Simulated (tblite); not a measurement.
# Energy and gradient calculation of C₂H₃ClOSi

C₂H₃ClOSi, computed with GFN2-xTB, U-SCC (tblite 0.8.0).

A bond length was changed on purpose from its optimised value.

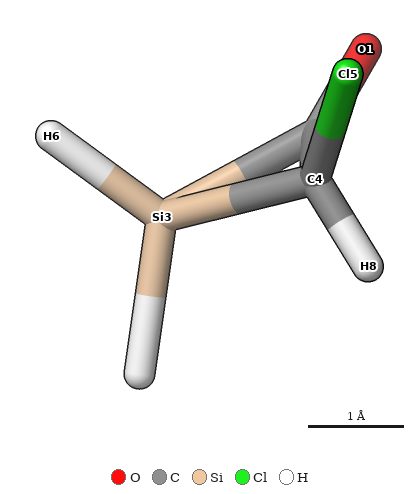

*The structure as given in the input (stick view, seen at a tilt; atoms are numbered from 1 in the order of the input).*

Bond lengths as drawn: C–C 1.47 Å, C–Cl 1.78 Å, C–H 1.09 Å, C–O 1.20 Å, C–Si 1.90 to 1.95 Å and H–Si 1.45 to 1.67 Å.

Input (run.py):
```python
import json
import numpy as np
from tblite.interface import Calculator
from tblite.interface import symbols_to_numbers

symbols = list(map(str, np.loadtxt("molecule.xyz", skiprows=2, usecols=0, dtype=str, ndmin=1)))
numbers = np.array(symbols_to_numbers(symbols))
positions = np.loadtxt("molecule.xyz", skiprows=2, usecols=(1, 2, 3), ndmin=2) / 0.52917721

calculator = Calculator("GFN2-xTB", numbers, positions, charge=0, uhf=0)
calculator.set("verbosity", 0)
calculator.set("accuracy", 0.1)
calculator.add("spin-polarization", 1.0)
sp = calculator.singlepoint()

print(f"Total energy: {sp.get('energy') * 27.211386:.8f} eV")
eps = np.atleast_2d(sp.get("orbital-energies")) * 27.211386
occ = np.atleast_2d(sp.get("orbital-occupations"))
filled = occ.sum(axis=0) if eps.shape[0] == 1 else occ[0]
homo = np.nonzero(filled > 0.5)[0].max()
print(f"HOMO {eps[0, homo]:.4f} eV")
if homo + 1 < eps.shape[1]:
    print(f"LUMO {eps[0, homo + 1]:.4f} eV, gap {eps[0, homo + 1] - eps[0, homo]:.4f} eV")
mu = sp.get("dipole") * 2.541746
print(f"dipole: {np.linalg.norm(mu):.4f} D, components " + " ".join(f"{c:.4f}" for c in mu))
q = sp.get("charges")
g = sp.get("gradient")
print("atom     charge      dE/dx        dE/dy        dE/dz   (Eh/bohr)")
for i, s in enumerate(symbols):
    print(f"{s:<2}{i + 1:<3} {q[i]:9.4f} {g[i, 0]:12.7f} {g[i, 1]:12.7f} {g[i, 2]:12.7f}")
print(f"gradient norm {np.linalg.norm(g):.6f} Eh/bohr")
out = {k: np.asarray(sp.get(k)).tolist() for k in ("energy", "gradient", "charges", "dipole", "orbital-energies", "orbital-occupations")}
out.update(symbols=symbols, positions=(positions * 0.529177210903).tolist())
json.dump(out, open("results.json", "w"))
```

File molecule.xyz:
```
8
start geometry
O     -1.930221     1.273125     0.551182
C     -1.022021     0.525385     0.337762
Si     0.821779     0.215935     0.680552
C     -0.398661    -0.168115    -0.797358
Cl    -0.577621     0.484015    -2.443658
H      1.667329     1.391995     0.650672
H      1.459020    -1.197640     1.288790
H     -0.601441    -1.234015    -0.823298
```

Command:
```bash
python run.py
```

Output:
```
Total energy: -436.84390401 eV
HOMO -10.0563 eV
LUMO -8.0576 eV, gap 1.9987 eV
dipole: 4.0347 D, components 3.3627 -1.4441 1.6987
atom     charge      dE/dx        dE/dy        dE/dz   (Eh/bohr)
O 1     -0.3026    0.0002129   -0.0004044    0.0000531
C 2      0.1488    0.0008026    0.0008381   -0.0014602
Si3      0.4256   -0.0145039    0.0338631   -0.0138130
C 4     -0.0692   -0.0017884    0.0003793   -0.0003470
Cl5     -0.1998    0.0001086   -0.0001367    0.0008093
H 6     -0.0144   -0.0008464    0.0011727   -0.0004643
H 7     -0.0653    0.0159595   -0.0357005    0.0154678
H 8      0.0769    0.0000551   -0.0000117   -0.0002456
gradient norm 0.057676 Eh/bohr
```

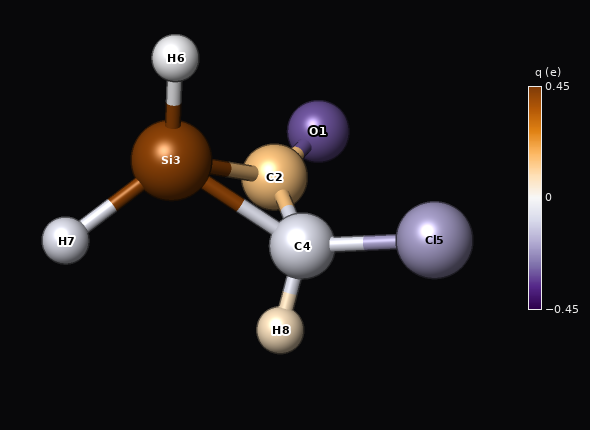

*Mulliken charges, as the colour of each atom (ball-and-stick view, seen at a tilt; atoms are numbered from 1 in the order of the input).*

By element: O −0.30, C −0.07 to +0.15, Si +0.43, Cl −0.20 and H −0.07 to +0.08 e.

Summary:

| quantity | value |
| --- | --- |
| outcome | converged |
| total energy | −16.053718 hartree |
| basis functions | 33 |
| largest force | 2.162 eV/Å |
| HOMO | −10.06 eV |
| LUMO | −8.06 eV |
| dipole moment | 4.03 D |
| hardware | 1 thread of Intel Xeon @ 2.50GHz (Skylake/Cascade Lake), 189 GiB of memory available, shared host |
| peak memory | 0.067 GiB |

Time and hardware: the tblite run behind this (8 atoms in its input) took 0.27 s on one thread of Intel Xeon at 2.5 GHz (Skylake/Cascade Lake). The machine was shared with other jobs, which can slow a run.
